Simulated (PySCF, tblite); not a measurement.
**C4H16GeN2Si: geometry, infrared bands and NMR shifts**

What infrared bands and NMR shifts should C4H16GeN2Si (`CN(C)[SiH]([GeH3])N(C)C`) show?

Computed with tblite 0.8.0 and PySCF 2.14.0, with density-fitted response routines of our own, on a single molecule in the gas phase. Atoms are numbered from 0 throughout.

### Step 1. The starting structure

24 atoms, charge 0, multiplicity 1; geometry from: force field or distance geometry start.

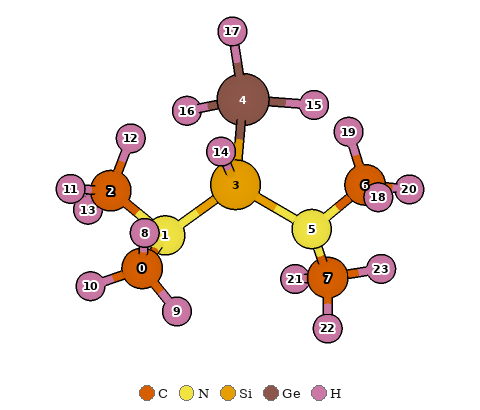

As it starts; carbon orange, nitrogen yellow, silicon amber, germanium brown, hydrogen pink, atoms numbered.

### Step 2. Optimising the geometry with GFN2-xTB

The job: settings as JSON, then the geometry in Å.

```
{"job": {"kind": "relax", "xc": "GFN2-xTB", "basis": "xTB"}, "charge": 0, "multiplicity": 1}
C      1.997900    -1.470900    -0.662700
N      1.503800    -0.451200     0.268300
C      2.495700     0.614600     0.234700
Si    -0.006200     0.211900    -0.366200
Ge    -0.296500     2.349600     0.486100
N     -1.423100    -0.823400    -0.153000
C     -2.586600    -0.250800    -0.766100
C     -1.608800    -1.374000     1.152400
H      1.847800    -1.139300    -1.712500
H      1.399400    -2.384300    -0.450100
H      3.062000    -1.642100    -0.440400
H      3.264200     0.435500    -0.544200
H      1.989900     1.575900    -0.032300
H      3.011700     0.645400     1.195300
H      0.172800     0.372300    -1.818600
H     -1.671200     2.352200     1.198200
H      0.867600     2.630700     1.466200
H     -0.254100     3.341800    -0.721700
H     -2.848400    -0.889900    -1.630300
H     -2.373100     0.766500    -1.148900
H     -3.432500    -0.162200    -0.041600
H     -0.936900    -1.018700     1.931300
H     -1.510900    -2.480500     1.098900
H     -2.676000    -1.189200     1.464800
```

On the command line:

```
> OMP_NUM_THREADS=1 python probes_run.py task.json out
```

The driver reads the jobs from task.json and runs them one after another.

What it wrote:

```text
step      E/eV     max force
  0    -713.34516    1.951
  1    -713.55013    1.067
  2    -713.68064    0.788
  3    -713.78464    0.649
  4    -713.86384    0.651
  5    -713.92430    0.536
  6    -713.98214    0.495
  7    -714.03295    0.440
  8    -714.07629    0.558
  9    -714.11361    0.576
 10    -714.14554    0.461
 11    -714.17186    0.445
 12    -714.19647    0.501
 13    -714.22019    0.410
 14    -714.23925    0.256
 15    -714.25373    0.306
 16    -714.26617    0.294
 17    -714.27753    0.267
 18    -714.29083    0.263
 19    -714.30774    0.332
 20    -714.32745    0.442
 21    -714.34831    0.449
 22    -714.36594    0.299
 23    -714.37938    0.385
 24    -714.39384    0.412
 25    -714.40901    0.320
 26    -714.42160    0.253
 27    -714.43127    0.313
 28    -714.44183    0.282
 29    -714.45423    0.306
 30    -714.47330    0.268
 31    -714.48193    0.256
 32    -714.49555    0.302
 33    -714.51068    0.445
 34    -714.53458    0.510
 35    -714.56032    0.390
 36    -714.58108    0.348
 37    -714.59194    0.252
 38    -714.60182    0.216
 39    -714.60792    0.199
 40    -714.61462    0.126
 41    -714.61735    0.137
 42    -714.62035    0.124
 43    -714.62233    0.095
 44    -714.62464    0.089
 45    -714.62740    0.113
 46    -714.63094    0.147
 47    -714.63479    0.135
 48    -714.63840    0.123
 49    -714.64146    0.153
 50    -714.64445    0.132
 51    -714.64769    0.143
 52    -714.65026    0.108
 53    -714.65200    0.086
 54    -714.65315    0.075
 55    -714.65444    0.087
 56    -714.65583    0.069
 57    -714.65716    0.087
 58    -714.65833    0.084
 59    -714.65974    0.100
 60    -714.66174    0.124
 61    -714.66429    0.130
 62    -714.66682    0.125
 63    -714.66895    0.120
 64    -714.67075    0.097
 65    -714.67267    0.110
 66    -714.67483    0.097
 67    -714.67661    0.092
 68    -714.67800    0.117
 69    -714.67958    0.088
 70    -714.68168    0.072
 71    -714.68273    0.065
 72    -714.68373    0.068
 73    -714.68443    0.055
 74    -714.68533    0.060
 75    -714.68643    0.057
 76    -714.68753    0.060
 77    -714.68843    0.068
 78    -714.68923    0.080
 79    -714.69010    0.070
 80    -714.69127    0.062
 81    -714.69335    0.060
 82    -714.69418    0.059
 83    -714.69534    0.065
 84    -714.69622    0.059
 85    -714.69743    0.068
 86    -714.69861    0.087
 87    -714.69960    0.061
 88    -714.70037    0.062
 89    -714.70107    0.056
 90    -714.70218    0.072
 91    -714.70334    0.077
 92    -714.70433    0.066
 93    -714.70521    0.065
 94    -714.70615    0.067
 95    -714.70749    0.076
 96    -714.70930    0.109
 97    -714.71101    0.112
 98    -714.71146    0.148
 99    -714.71254    0.066
100    -714.71304    0.049
101    -714.71365    0.043
102    -714.71422    0.047
103    -714.71462    0.046
104    -714.71495    0.036
105    -714.71528    0.037
106    -714.71569    0.042
107    -714.71603    0.036
108    -714.71627    0.031
109    -714.71650    0.034
110    -714.71679    0.035
111    -714.71710    0.038
112    -714.71736    0.031
113    -714.71758    0.032
114    -714.71778    0.027
115    -714.71799    0.032
116    -714.71818    0.031
117    -714.71831    0.022
118    -714.71841    0.020
119    -714.71852    0.023
120    -714.71866    0.028
121    -714.71883    0.034
122    -714.71900    0.033
123    -714.71915    0.030
124    -714.71930    0.028
125    -714.71949    0.033
126    -714.71971    0.039
127    -714.71991    0.038
128    -714.72007    0.033
129    -714.72020    0.023
130    -714.72031    0.021
131    -714.72042    0.018
132    -714.72055    0.019
133    -714.72067    0.021
134    -714.72077    0.022
135    -714.72085    0.020
136    -714.72092    0.015
137    -714.72099    0.015
138    -714.72105    0.014
139    -714.72110    0.014
140    -714.72113    0.013
141    -714.72117    0.014
142    -714.72122    0.018
143    -714.72128    0.017
144    -714.72133    0.013
145    -714.72137    0.015
146    -714.72141    0.016
147    -714.72146    0.015
148    -714.72151    0.017
149    -714.72159    0.022
150    -714.72168    0.023
151    -714.72178    0.019
152    -714.72186    0.020
153    -714.72193    0.017
154    -714.72198    0.014
155    -714.72205    0.018
156    -714.72212    0.020
157    -714.72219    0.018
158    -714.72224    0.016
159    -714.72228    0.015
160    -714.72233    0.017
161    -714.72239    0.020
162    -714.72245    0.018
163    -714.72250    0.013
164    -714.72253    0.010
165    -714.72256    0.010
166    -714.72258    0.011
167    -714.72261    0.008
```

Step by step: (not every step is listed)

```
step  energy from step 0 (eV)  largest force (eV/Å)
   0                   0.0000                1.9511
   1                  -0.2050                1.0666
   2                  -0.3355                0.7880
   3                  -0.4395                0.6494
   4                  -0.5187                0.6515
   5                  -0.5791                0.5360
   6                  -0.6370                0.4948
   7                  -0.6878                0.4405
   8                  -0.7311                0.5581
  23                  -1.0342                0.3846
  38                  -1.2567                0.2156
  53                  -1.3068                0.0863
  68                  -1.3328                0.1167
  83                  -1.3502                0.0646
  98                  -1.3663                0.1484
 113                  -1.3724                0.0323
 128                  -1.3749                0.0326
 143                  -1.3761                0.0170
 158                  -1.3771                0.0162
 162                  -1.3773                0.0176
 163                  -1.3773                0.0127
 164                  -1.3774                0.0105
 165                  -1.3774                0.0103
 166                  -1.3774                0.0106
 167                  -1.3775                0.0079
```

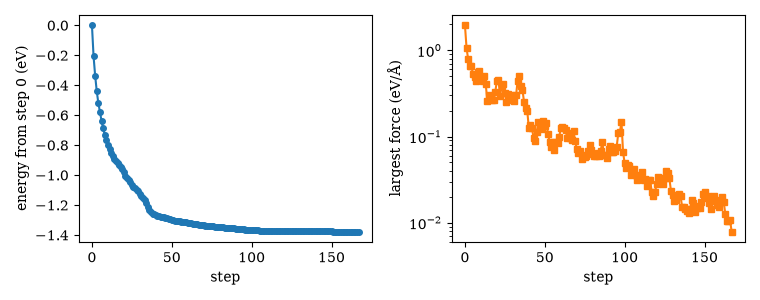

Energy and largest force along the relaxation.

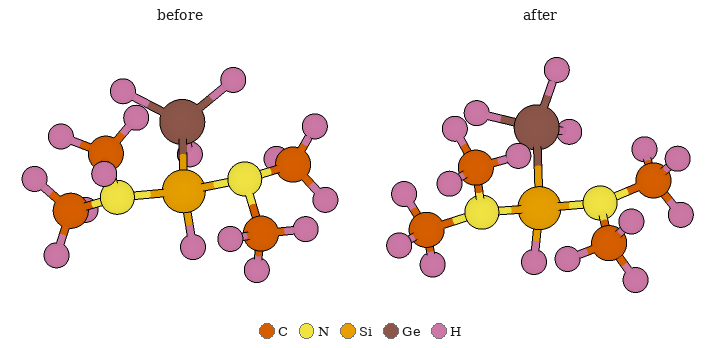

Before and after, at one scale.

Close pairs (by a distance rule), those that changed most:

```
   bond  before (Å)  after (Å)  change (Å)
Ge4–H17       1.564      1.503      -0.060
 N1–Si3       1.767      1.717      -0.050
Ge4–H15       1.548      1.505      -0.044
Ge4–H16       1.547      1.506      -0.042
 Si3–N5       1.768      1.727      -0.040
 C2–H12       1.119      1.090      -0.029
 C7–H23       1.127      1.099      -0.028
  C0–H9       1.113      1.085      -0.027
```

The final coordinates are the input of the step that follows.

### Step 3. Vibrational analysis with GFN2-xTB

The job: settings as JSON, then the geometry in Å.

```
{"job": {"kind": "ir", "xc": "GFN2-xTB", "basis": "xTB"}, "charge": 0, "multiplicity": 1}
C      1.797394    -1.530949    -0.588910
N      1.428262    -0.213706    -0.133957
C      2.572031     0.613623     0.136920
Si    -0.075683     0.472139    -0.600321
Ge    -0.371750     2.464265     0.596992
N     -1.263395    -0.734602    -0.258898
C     -2.577315    -0.564728    -0.820043
C     -1.320269    -1.286013     1.074059
H      2.397248    -1.485238    -1.505255
H      0.898734    -2.106029    -0.787529
H      2.387352    -2.039024     0.179754
H      3.180684     0.772813    -0.762531
H      2.247927     1.585157     0.509872
H      3.203933     0.141916     0.895312
H     -0.246880     0.711893    -2.048184
H     -1.816874     2.858683     0.737768
H      0.104697     2.527475     2.023903
H      0.226265     3.710250     0.005175
H     -3.098639    -1.524849    -0.841019
H     -2.495313    -0.188245    -1.835913
H     -3.182942     0.142000    -0.235081
H     -0.311158    -1.409604     1.457665
H     -1.813630    -2.261337     1.048468
H     -1.882412    -0.636126     1.759311
```

What it wrote:

```text
mode    cm-1     km/mol
  1      35.4      0.53
  2      59.9      0.35
  3      69.5      1.71
  4      94.6      0.07
  5     114.3      0.25
  6     116.8      0.46
  7     179.8      6.41
  8     197.3      4.35
  9     203.7      0.43
 10     211.5      0.63
 11     256.4      0.89
 12     276.4      5.10
 13     295.9     13.52
 14     307.7     19.21
 15     336.5     29.46
 16     366.8     33.70
 17     401.0      8.27
 18     410.9      5.05
 19     421.4     16.26
 20     644.1    247.83
 21     679.3     49.15
 22     699.9    339.15
 23     756.1    150.48
 24     834.2    386.47
 25     898.5    124.52
 26     905.2    128.75
 27    1027.0    160.33
 28    1035.3     60.21
 29    1053.4      2.21
 30    1055.1      2.20
 31    1088.4      0.48
 32    1090.1      0.46
 33    1128.2      5.93
 34    1133.3     10.05
 35    1203.5     47.04
 36    1210.6     46.94
 37    1289.5     54.15
 38    1304.9     79.05
 39    1410.7      0.49
 40    1413.8      0.47
 41    1422.8      0.20
 42    1425.4      0.07
 43    1470.0      0.86
 44    1478.0      0.96
 45    1487.8      5.11
 46    1491.6      6.35
 47    1498.5      4.90
 48    1499.4      7.73
 49    1507.6      3.71
 50    1509.0      1.17
 51    1903.9    286.35
 52    1991.4    510.97
 53    2002.2    561.79
 54    2114.6    411.36
 55    2861.4     50.77
 56    2866.2     97.93
 57    2884.2     69.25
 58    2900.5     67.65
 59    2943.4     14.58
 60    2947.7    109.43
 61    2953.5     35.35
 62    2959.9     76.81
 63    2990.1     46.58
 64    3035.7     32.23
 65    3038.0     24.05
 66    3055.2     19.68
```

Which atoms move in the most intense modes:

```
cm⁻¹  km/mol                                 atoms
 644   247.8                              H14 76 %
 700   339.1           H14 34 %, Si3 25 %, C0 11 %
 834   386.5          H16 31 %, H17 29 %, H15 25 %
1027   160.3  H19 17 %, N5 17 %, H21 15 %, C7 15 %
1904   286.4          H16 43 %, H15 29 %, H17 28 %
1991   511.0          H16 55 %, H15 30 %, H17 13 %
2002   561.8                    H17 58 %, H15 40 %
2115   411.4                              H14 97 %
```

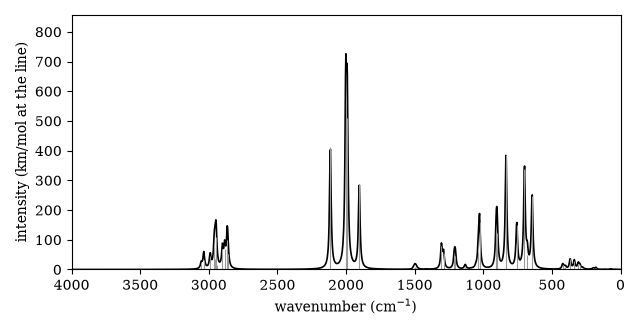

The infrared spectrum from these modes, unscaled. Lines are broadened to a width of 14 cm⁻¹ (Lorentzian).

### Step 4. Nuclear shieldings: PBE0/pcSseg-1

Settings changed since step 3:

```diff
@@ -1,2 +1,2 @@
-{"job": {"kind": "ir", "xc": "GFN2-xTB", "basis": "xTB"}, "charge": 0, "multiplicity": 1}
+{"job": {"kind": "nmr", "xc": "PBE0", "basis": "pcSseg-1"}, "charge": 0, "multiplicity": 1}
 C      1.797394    -1.530949    -0.588910
```

Level: GIAO PBE0/pcSseg-1 NMR shielding, non-relativistic, gas phase.

What it wrote:

```text
coarse grid: 84344 points
cycle   1  E = -2637.0155699376  dE =  4.788e-02  |g| = 9.188e-01  |ddm| = 4.354e+00
cycle   2  E = -2636.9679764061  dE =  4.759e-02  |g| = 9.796e-01  |ddm| = 1.334e+00
cycle   3  E = -2637.0890505942  dE = -1.211e-01  |g| = 1.653e-01  |ddm| = 9.655e-01
cycle   4  E = -2637.0943266620  dE = -5.276e-03  |g| = 5.711e-02  |ddm| = 2.086e-01
cycle   5  E = -2637.0948475928  dE = -5.209e-04  |g| = 7.723e-03  |ddm| = 5.241e-02
cycle   6  E = -2637.0948583682  dE = -1.078e-05  |g| = 1.652e-03  |ddm| = 9.721e-03
cycle   7  E = -2637.0948588417  dE = -4.734e-07  |g| = 8.963e-04  |ddm| = 2.407e-03
final grid: 177736 points
cycle   8  E = -2637.0947379505  dE =  1.302e-07  |g| = 1.442e-03  |ddm| = 3.309e-03
cycle   9  E = -2637.0947372376  dE =  7.129e-07  |g| = 2.335e-03  |ddm| = 3.592e-03
cycle  10  E = -2637.0947383972  dE = -1.160e-06  |g| = 7.282e-05  |ddm| = 2.229e-03
cycle  11  E = -2637.0947383985  dE = -1.276e-09  |g| = 1.254e-05  |ddm| = 7.367e-05
cycle  12  E = -2637.0947383985  dE = -2.046e-11  |g| = 3.216e-06  |ddm| = 1.423e-05
converged SCF energy = -2637.0947383985

GIAO shielding tensors (ppm)
atom      isotropic    diamagn.    paramagn.     s11        s22        s33       span
  0 C      148.821     245.622     -96.801    122.580    137.158    186.727     64.147
  1 N      242.324     329.664     -87.339    212.868    247.644    266.461     53.592
  2 C      145.688     244.916     -99.228    124.801    129.836    182.428     57.627
  3 Si     356.573     884.037    -527.464    306.204    347.397    416.119    109.915
  4 Ge    1758.818    2760.845   -1002.027   1728.297   1762.980   1785.179     56.883
  5 N      241.012     329.686     -88.674    215.692    251.123    256.219     40.527
  6 C      147.485     244.958     -97.472    123.228    133.345    185.882     62.654
  7 C      148.068     248.318    -100.249    123.442    135.986    184.777     61.335
  8 H       29.463      29.412       0.051     24.821     26.513     37.057     12.237
  9 H       28.365      31.689      -3.324     22.364     29.502     33.228     10.864
 10 H       29.348      30.124      -0.777     24.911     26.552     36.581     11.670
 11 H       29.278      28.851       0.428     24.893     26.389     36.553     11.660
 12 H       28.859      31.106      -2.247     22.330     31.410     32.837     10.506
 13 H       29.144      29.578      -0.434     24.909     26.154     36.370     11.460
 14 H       26.480      32.296      -5.815     23.781     24.308     31.352      7.571
 15 H       28.827      31.247      -2.420     21.706     24.156     40.620     18.913
 16 H       28.723      31.765      -3.043     22.343     23.491     40.335     17.992
 17 H       28.888      30.992      -2.104     22.261     23.192     41.211     18.950
 18 H       29.231      28.885       0.347     24.340     26.541     36.813     12.473
 19 H       28.898      30.260      -1.361     24.553     26.736     35.406     10.852
 20 H       29.433      29.903      -0.470     23.850     28.571     35.877     12.027
 21 H       28.692      33.291      -4.599     23.611     29.315     33.148      9.537
 22 H       29.414      30.706      -1.292     25.154     26.383     36.705     11.550
 23 H       29.665      31.876      -2.212     24.639     28.518     35.836     11.197
```

Run time: 2.4 min. Hardware: 1 thread of Arm Neoverse N1, shared host; peak memory 1.2 GiB.

The references, computed at this level on geometries of the same kind, shield at (ppm): 1H TMS 31.72, 13C TMS 186.9, 29Si TMS 349.2, 15N NH3 267.7, 73Ge GeMe4 1331. Their shielding less the atom's gives the shift. The references are single molecules in the gas phase, so shifts against H2O, NH3, PH3, H3PO4 or CFCl3 are not on the usual liquid scales and can be off by tens of ppm. Atoms listed in one row are averaged.

```
                           atoms                              environment  σ (ppm)  δ (ppm)
                  C0, C2, C6, C7                methyl carbon bonded to N    147.5     39.4
                             H14  hydrogen on a silicon bonded to Ge, 2 N    26.48     5.24
                   H15, H16, H17     hydrogen on a germanium bonded to Si    28.81     2.90
H8, H9, H10, H11, H12 and 7 more  hydrogen on a methyl carbon bonded to N    29.15     2.57
                          N1, N5               nitrogen bonded to 2 C, Si    241.7     26.1
                             Si3             silicon bonded to Ge, 2 N, H    356.6     -7.4
                             Ge4              germanium bonded to Si, 3 H     1759     -428
```

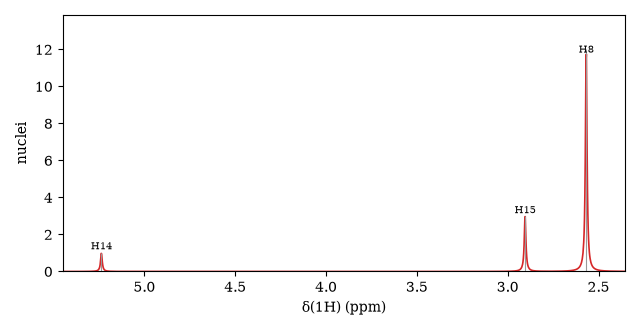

1H lines at the computed shifts, without couplings. Lines are broadened to a width of 0.01 ppm (Lorentzian).

Charges from the same density, by scheme (e):

```
         atoms  Mulliken    IAO  Hirshfeld  ESP fit
C0, C2, C6, C7     -0.09  -0.30      -0.07    -0.39
        N1, N5     -0.79  -0.50      -0.17    -0.14
           Si3      0.99   0.90       0.34     0.48
           Ge4     -0.33   0.08       0.17     0.00
```

ESP fit charges:

C0 -0.30; N1 -0.12; C2 -0.46; Si3 0.48; Ge4 0.00; N5 -0.16; C6 -0.44; C7 -0.35; H8 0.10; H9 0.10; H10 0.12; H11 0.15; H12 0.16; H13 0.15; H14 -0.12; H15 -0.04; H16 -0.04; H17 -0.05; H18 0.16; H19 0.15; H20 0.14; H21 0.11; H22 0.14; H23 0.12

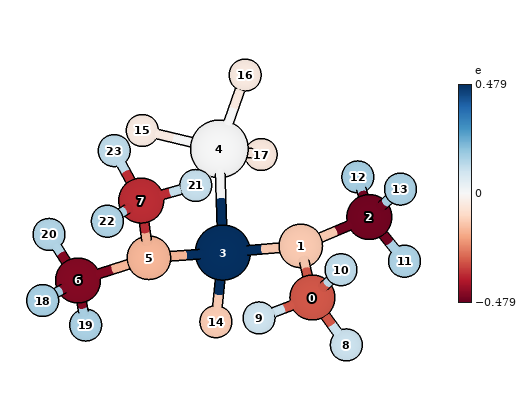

ESP fit charges, as colours on the atoms.

Mayer bond orders: C0–N1 0.95, N1–C2 0.98, N1–Si3 0.94, Si3–Ge4 0.81, Si3–N5 0.91, N5–C6 0.98, N5–C7 0.96.

Orbitals, density, ELF and potential are computed afterwards from the orbital file.

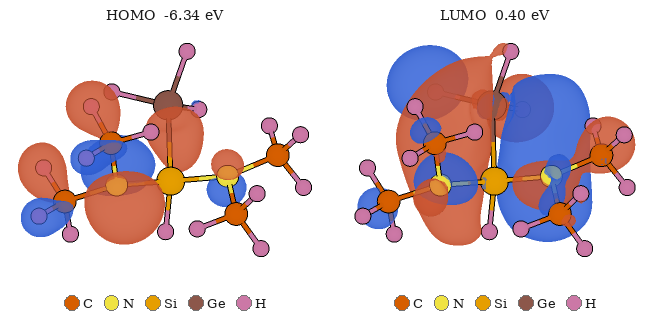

Frontier orbitals at PBE0/pcSseg-1; each surface holds 70 % of the orbital's density, blue and red mark the sign.

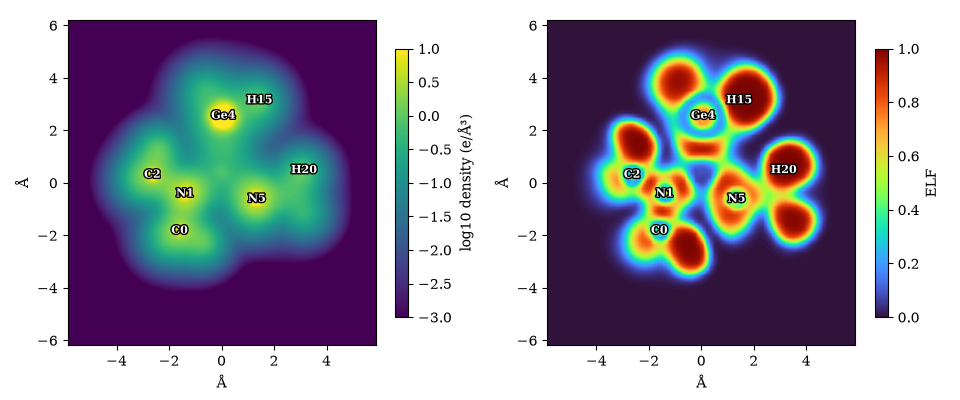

Density (left) and ELF (right) in a plane through or near 7 of the atoms.

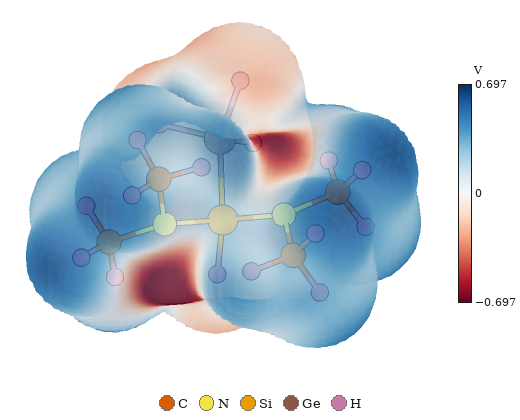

Electrostatic potential on the surface of density 0.002 e/bohr³; red is low, blue high. It runs from -0.70 V near N5 to 0.69 V near H14.

### Step 5. Summary of results

| quantity | value |
| --- | --- |
| strongest single infrared mode (GFN2-xTB) | 2002 cm⁻¹, 562 km/mol |
| zero-point energy (GFN2-xTB) | 120.7 kcal/mol |
| 13C shifts against TMS (PBE0/pcSseg-1, means over atoms taken as alike) | 39.4 ppm |
| 1H shifts against TMS (PBE0/pcSseg-1, means over atoms taken as alike) | 5.24, 2.90, 2.57 ppm |
| 15N shifts against NH3 (PBE0/pcSseg-1, means over atoms taken as alike) | 26.1 ppm |
| 29Si shifts against TMS (PBE0/pcSseg-1) | -7.4 ppm |
| 73Ge shifts against GeMe4 (PBE0/pcSseg-1) | -428 ppm |
| surface potential, least and greatest | -0.70 V and 0.69 V |

**Reading.** Relaxing lowered the energy by 1.377 eV in 167 steps; the close pair that moved most is Ge4–H17, from 1.564 to 1.503 Å. No mode is imaginary among the 66: a minimum at this level. The strongest single mode, at 2002 cm⁻¹, moves mainly H17 and H15. Unscaled tight-binding wavenumbers are off by several per cent, some by more. Its intensities can rank the bands wrongly. At PBE0/pcSseg-1: Shielding is most anisotropic at Si3 (span 110 ppm, paramagnetic term -527 ppm). Spin-orbit coupling is left out, which matters for shieldings and couplings at and beside the heavy atoms.
